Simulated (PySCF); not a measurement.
# Run report: C₂H₇Cl₂NSi₂, NMR shielding calculation

The run: NMR shielding calculation of C₂H₇Cl₂NSi₂. Method and program: GIAO PBE0/pcSseg-1 NMR shielding, non-relativistic, gas phase (PySCF 2.14.0).

The geometry comes from this level: GFN2-xTB. Figures and captions count atoms from 1; the log counts them from 0 in places.

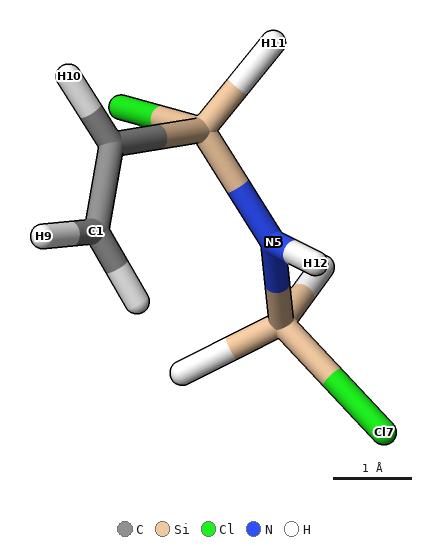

Fig. 1: The structure as given in the input (stick view, seen at a tilt; atoms are numbered from 1 in the order of the input). Bond lengths as drawn: Cl–Si 2.01 Å, C–C 1.32 Å, C–H 1.08 Å, C–Si 1.88 Å, H–N 1.01 Å, H–Si 1.46 Å and N–Si 1.73 Å.

### Input
```
{"job": {"xc": "PBE0", "basis": "pcSseg-1", "kind": "nmr", "pop": false}, "charge": 0, "multiplicity": 1}
C     -2.038480    -0.704443    -0.978363
C     -2.062468     0.020134     0.130128
Si    -0.552825     0.456334     1.168475
Cl    -0.172737     2.426679     1.026636
N      0.855815    -0.353057     0.564119
Si     2.355879     0.279749    -0.023513
Cl     3.462851    -1.343076    -0.463925
H     -1.118090    -1.108861    -1.368414
H     -2.928549    -0.924412    -1.547478
H     -3.015994     0.403576     0.473136
H     -0.744634     0.116820     2.578987
H      0.775149    -1.357652     0.551387
H      3.031597     1.041166     1.020477
H      2.151808     1.046570    -1.248053
```

The first line tells a small driver script what to run in PySCF; the rest is the geometry in Å.

Run as:
```bash
OMP_NUM_THREADS=1 python <driver script> task.json out
```

### What the program printed
```
coarse grid: 14072 points
cycle   1  E = -1633.8038570182  dE =  6.999e-01  |g| = 5.485e-01  |ddm| = 3.489e+00
cycle   2  E = -1633.7766664158  dE =  2.719e-02  |g| = 6.614e-01  |ddm| = 1.053e+00
cycle   3  E = -1633.8717990207  dE = -9.513e-02  |g| = 8.152e-02  |ddm| = 6.118e-01
cycle   4  E = -1633.8731804936  dE = -1.381e-03  |g| = 2.977e-02  |ddm| = 1.069e-01
cycle   5  E = -1633.8733756746  dE = -1.952e-04  |g| = 4.658e-03  |ddm| = 2.929e-02
cycle   6  E = -1633.8733795868  dE = -3.912e-06  |g| = 2.593e-03  |ddm| = 6.325e-03
final grid: 118360 points
cycle   7  E = -1633.9092497873  dE = -2.630e-05  |g| = 8.565e-03  |ddm| = 1.996e-02
cycle   8  E = -1633.9092351143  dE =  1.467e-05  |g| = 1.133e-02  |ddm| = 1.637e-02
cycle   9  E = -1633.9092659826  dE = -3.087e-05  |g| = 1.629e-03  |ddm| = 9.798e-03
cycle  10  E = -1633.9092665741  dE = -5.915e-07  |g| = 4.117e-04  |ddm| = 1.448e-03
cycle  11  E = -1633.9092666166  dE = -4.256e-08  |g| = 9.480e-05  |ddm| = 3.913e-04
cycle  12  E = -1633.9092666185  dE = -1.849e-09  |g| = 3.019e-05  |ddm| = 9.872e-05
cycle  13  E = -1633.9092666187  dE = -2.028e-10  |g| = 6.062e-06  |ddm| = 3.329e-05
```

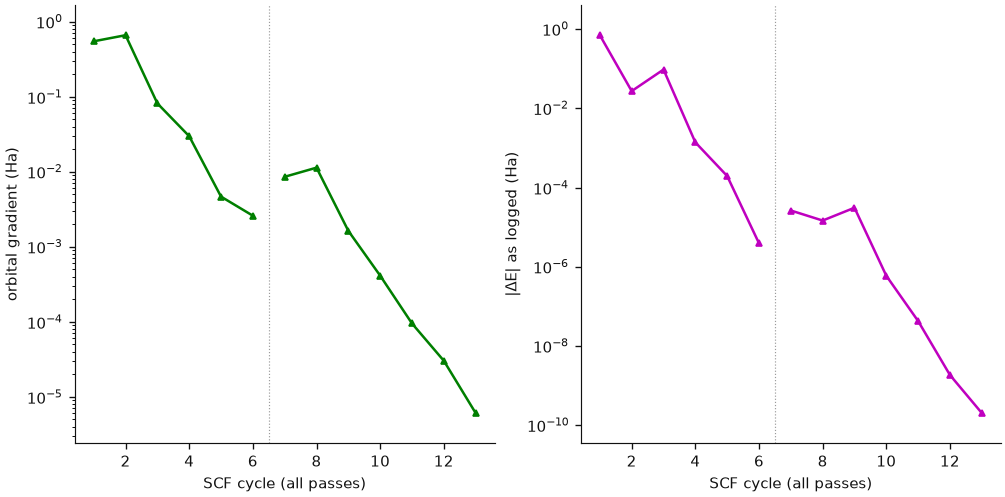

Fig. 2: Convergence of the self-consistent field: orbital gradient and size of the energy change against the SCF cycle. The dotted line marks the change from a coarse to the final integration grid. The first 6 cycles use a coarse grid, the final grid takes over at cycle 7, and the field converges after 13 cycles in all.

```
converged SCF energy = -1633.9092666187

GIAO shielding tensors (ppm)
atom      isotropic    diamagn.    paramagn.     s11        s22        s33       span
  0 C       43.640     255.370    -211.730    -81.854     39.415    173.358    255.212
  1 C       42.826     263.210    -220.384    -72.247     34.434    166.290    238.536
  2 Si     365.563     879.902    -514.338    338.342    366.328    392.020     53.678
  3 Cl     950.453    1149.613    -199.160    886.415    962.574   1002.369    115.953
  4 N      238.073     328.352     -90.279    178.609    246.761    288.849    110.239
  5 Si     369.315     878.052    -508.737    354.328    361.537    392.081     37.753
  6 Cl     976.896    1148.020    -171.124    876.628   1006.887   1047.174    170.546
  7 H       25.351      34.047      -8.696     22.322     23.858     29.873      7.551
  8 H       25.122      28.710      -3.588     22.718     24.440     28.209      5.491
  9 H       25.383      29.517      -4.134     23.456     24.928     27.764      4.308
 10 H       25.996      28.268      -2.272     22.327     23.774     31.887      9.560
 11 H       32.062      34.738      -2.676     23.175     30.521     42.489     19.314
 12 H       26.098      27.734      -1.635     21.266     25.909     31.119      9.853
 13 H       26.098      29.247      -3.149     21.517     25.861     30.917      9.400
```

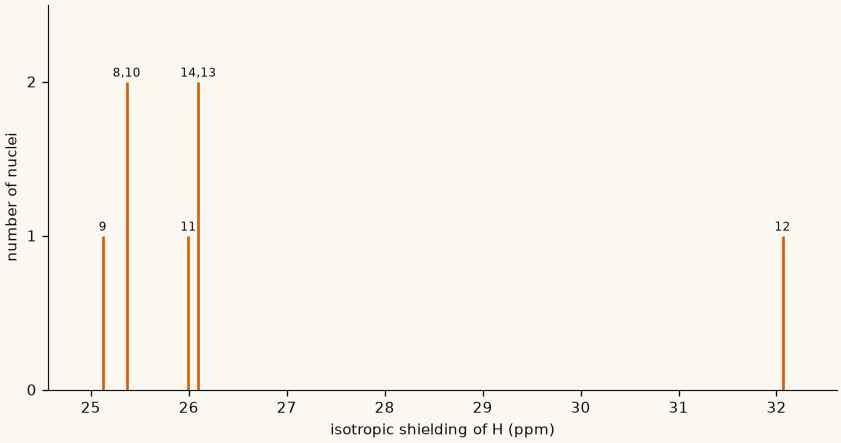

Fig. 3: Isotropic shieldings of the hydrogen nuclei in this fixed geometry, labelled by atom number; shielding grows to the right, so chemical shift grows to the left. The least shielded is H9 (25.1 ppm), the most shielded H12 (32.1 ppm).

### Summary

| quantity | value |
| --- | --- |
| outcome | converged |
| total energy | −1633.909267 hartree |
| HOMO | −7.81 eV |
| LUMO | −0.84 eV |
| dipole moment | 1.96 D |
| isotropic shielding, C | 42.8 to 43.6 ppm |
| isotropic shielding, Si | 365.6 to 369.3 ppm |
| isotropic shielding, Cl | 950.5 to 976.9 ppm |
| isotropic shielding, N | 238.1 ppm |
| isotropic shielding, H | 25.1 to 32.1 ppm |
| hardware | 1 CPU thread, shared host |
| wall time | 22 s |
| peak memory | 0.91 GiB |

Hardware: one thread of Intel Xeon at 2.8 GHz. The machine was shared with other jobs.
